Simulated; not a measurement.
# 1 ML Ni on Ru(0001), hcp site, 3 substrate layers: parallel and opposed starts, part 2 of 2

Does 1 ML Ni on Ru(0001), hcp site, 3 substrate layers prefer parallel or opposed moments?

Plane-wave spin-polarised DFT; first run at PBE; each input names its own settings.

So far: Starting point; Coarse relaxation; Relaxing the structure; Run 1 (ferro +).

### Step 4. Run 1 (ferro +) (continued)

Level of this step: PBE; plane-wave spin-polarised DFT, collinear, PAW, self-consistent single point; PAW set soft_1.

Site moment by atom:

| atom | site moment (μB) |
| --- | --- |
| Ru1 | -0.014 |
| Ru2 | -0.023 |
| Ru3 | 0.065 |
| Ni4 | 0.363 |

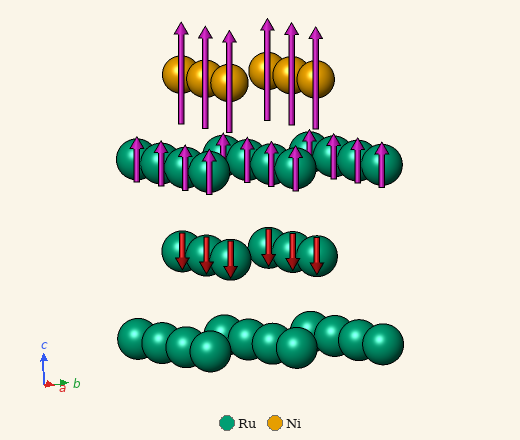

Site moment as arrows, the longest 0.363 μB. Up and down stand for the sign. Arrows give size and sign along the axis of quantisation, drawn up and down the page. Each arrow also spans its atom, so small moments look longer than they are. The two directions have two colours. 3×2×1 cells are drawn. Some periodic images of atoms are drawn too.

The run ends ferromagnetic, with moments up to 0.363 μB.

### Step 5. Start 2: antiferro q=(0,1/2,0) +−

Wavevectors q are in fractions of the reciprocal vectors of the first cell as typed.

Now an order with opposed moments, at the same cutoff and smearing.

The cell is doubled to 8 atoms to hold this order.

The input, input.yaml:

```yaml
crystal:
  lattice:
    - [2.70580027, 0.0, 0.0]
    - [-2.70580026, 4.68658354, 0.0]
    - [0.0, 0.0, 20.351364]
  atoms:
    - { symbol: Ru, position: [0.0, 0.0, 0.34770609] }
    - { symbol: Ru, position: [0.0, 0.5, 0.34770609] }
    - { symbol: Ru, position: [0.66666667, 0.166666665, 0.44985127] }
    - { symbol: Ru, position: [0.66666667, 0.666666665, 0.44985127] }
    - { symbol: Ru, position: [0.0, 0.0, 0.55347035] }
    - { symbol: Ru, position: [0.0, 0.5, 0.55347035] }
    - { symbol: Ni, position: [0.66666667, 0.166666665, 0.65248529], spin: 1.0 }
    - { symbol: Ni, position: [0.66666667, 0.666666665, 0.65248529], spin: -1.0 }
magnetization:
  spin_polarized: true
kpoints:
  mp_grid: { grid: [16, 8, 1] }
hamiltonian:
  xc: pbe
  pseudopotentials: { kind: paw, paw: { folder: soft_1 } }
scf:
  occupations: { method: fermi_dirac, width: 0.1 }
  lower_state_search: "off"
checkpoint:
  write: ground.run
  compress: false
  write_wavefunctions: false
  write_every: 100000
output:
  write_density: true
  write_potential: true
  elf: true
  volumetric_format: npy
```

Started as:

```
$ dft run input.yaml --threads 4 --pin off --max-ram 8192MiB --backend cpu --events-out ev --progress --plain --runs-dir out
```

Numbers of over 12 decimals in the logs are rounded to 6 here.

The log of the run:

```text
[...]
Crystal: 8 atoms, lattice volume = 258.075 Å³
Basis set: ecut = 420 eV, 5067 PW (Γ)
Bands: 81, of which v1, the nominal top of the filled ones, is band 66 counted from 1 (65 counted from 0)
Symmetry: 2 space group operations
[...]
k-points: 41 of 128 (time reversal used)
[...]
Starting moments: Σ|m| = 2 μB on 2 of 8 sites
Starting magnetic order: antiferromagnet; a translation exchanges its spin sublattices: spin-degenerate at every k-point
[...]
SCF iter   1: F=—  HF=-46957.335337 eV  |F-HF|=—  |Δ(HF+E_count)|=         —  Δρ=8.38e-2 (↑8.38e-2 ↓8.38e-2)  dr2=1.71e2  dr2_m=3.10e0  M=0.000 μB ∫|m|=0.254 μB  β_m=0.30  ethr=3.10e-3  ⟨swp⟩=8.0  Hψ=14734  notcnv=0  defer=13
[...]
SCF iter  25: F=-46948.059829 eV  HF=-46948.059829 eV  |F-HF|=2.91e-10  |Δ(HF+E_count)|=  9.31e-10  Δρ=2.25e-7 (↑2.25e-7 ↓2.25e-7)  dr2=3.10e-10  dr2_m=8.12e-11  M=0.000 μB ∫|m|=0.000 μB  ethr=1.01e-12  ⟨swp⟩=1.5  Hψ=10521  notcnv=0
WARN: the starting moments were not kept: the SCF closed with an absolute magnetisation of 5.3e-5 μB, where they sum to 2 μB in size (2 sites). That is at most 0.1 of that sum. Measured as dr2_m measures the in/out step, that magnetisation stands 3.1e-10 eV from none, at or under the dr2_threshold of 1.0e-7 eV: it is no larger than a step whose dr2_m would equal this threshold. The system may hold no moment; this SCF [...]
SCF 1 converged in 25 iterations: F = -46948.059829 eV  dr2 = 3.10e-10
[...]
WARN: The output density's exchange-correlation potential varies sharply where the density is thin. Do not read a vacuum level from v_tot or v_xc, or from such a field of the output density. On a cell that repeats whose density bears no net charge and no dipole along the vacuum's axis use v_es (v_loc + v_h of the components); under efield.dipole_correction with no amplitude use v_es + v_field, which holds any externa [...]
SCF converged after 25 iterations
Magnetization: 0.0000 μB (66.0000 up, 66.0000 down)
Absolute magnetization: 0.0001 μB (∫|ρ↑−ρ↓|, with the PAW one-centre terms)
[...]
Per-site moments (μB) at R_I (Å): [(1.2161267924704582e-5, 1.072646), (-1.2161267924704582e-5, 1.072646), (2.981325144163893e-6, 1.072646), (-2.9813251441638936e-6, 1.072646), (-3.21898756606917e-6, 1.051757), (3.218987566069171e-6, 1.051757), (4.330629182355847e-6, 1.051757), (-4.330629182355846e-6, 1.051757)]
Free energy (F): -46948.059829 eV
[...]
Internal energy: -46947.727923 eV  (E = F + TS)
E sigma→0 (E₀):  -46947.893876 eV
Entropy (-TS):   -0.331906 eV (-41.488 meV/atom)
Fermi energy:    5.995791 eV
[...]
--- Band table (eV; the first three rows and the last of 82) ---
  k-point 0 ↑: bands = [... 62 lower, 5.6596, 5.7287, 5.8394, 5.8461, 6.1287, 6.5545, 6.6567, 6.6567, ... 11 higher]
  k-point 1 ↑: bands = [... 62 lower, 5.6072, 5.6460, 5.6801, 5.8246, 5.8695, 6.4364, 6.4510, 6.6436, ... 11 higher]
  k-point 2 ↑: bands = [... 62 lower, 5.2233, 5.5374, 5.6294, 5.6638, 5.7315, 6.0157, 6.4469, 6.4590, ... 11 higher]
  k-point 40 ↓: bands = [... 62 lower, 5.6977, 5.6977, 6.1462, 6.1462, 6.4372, 6.4372, 7.0908, 7.0908, ... 11 higher]
```

Elapsed: 68 s, on 4 threads of Arm Neoverse V1, shared host; peak memory 1.8 GiB; 4.5 min of CPU time.

The site moment vanishes on all atoms.

The run ends non-magnetic by the rule used here (no moment over 0.15 μB; the largest is 0.000), 0.495 meV an atom above the first run in free energy.

### Step 6. The states side by side

Lowest of the starts tried; no proof of the ground state; «order kept» is no where a typed moment turned over or fell under 0.15 μB. Ranking, by row:

| typed order | final state | order kept | energy over the lowest (meV an atom) | energy (meV a magnetic atom) | largest moment (μB) | net moment (μB a cell) | atoms |
| --- | --- | --- | --- | --- | --- | --- | --- |
| ferro + | ferromagnetic | yes | 0 | 0 | 0.363 | 0.381 | 4 |
| antiferro q=(0,1/2,0) +- | non-magnetic | no | 0.495 | 1.979 | 0 | 0 | 8 |

### Step 7. Summary of results

| Property | Result |
| --- | --- |
| lowest state found | ferromagnetic (typed ferro +) |
| largest site moment in that state | 0.363 μB |
| net moment a cell in that state | 0.38 μB |
| next state | non-magnetic, 1.98 meV a magnetic atom higher |

What this shows: Of the runs that finished, the ferromagnetic state from the start «ferro +» lies lowest, with moments up to 0.363 μB, 2.0 meV a magnetic atom below the next, a non-magnetic state. That difference is the free energy gained by forming the moments at this smearing; at zero width it is larger. 1 of 2 starts lost or turned typed moments, so their energies belong to the state reached, not the one typed. These are free energies at a smearing of 0.1 eV; extrapolated to zero width the step to the next state is 4.63 meV a magnetic atom.

Caveats: Only free energies at a smearing of 0.1 eV are compared; with states at the Fermi level the differences shift at zero width. Only 2 distinct end states were reached, which is no proof of the ground state: further patterns and wavevectors are not in the ranking. The program's own search for lower states was off in the run that this rests on.

[Logs and program files are shortened in this print: banners, set-up blocks, solver, clock and traceback lines can be left out without a mark of their own.]

[Logs are printed without paths, hosts, clocks, repeated set-up lines and the standing remarks that a program may print on its own settings, such as how far it seeks lower states.]

[Hosts, paths, dates, database ids (printed as entryN), source tags and the programs' standing remarks are cut or masked in the printed files.]

[Where a cell is said to come from a database of computed structures, the database is the Materials Project.]
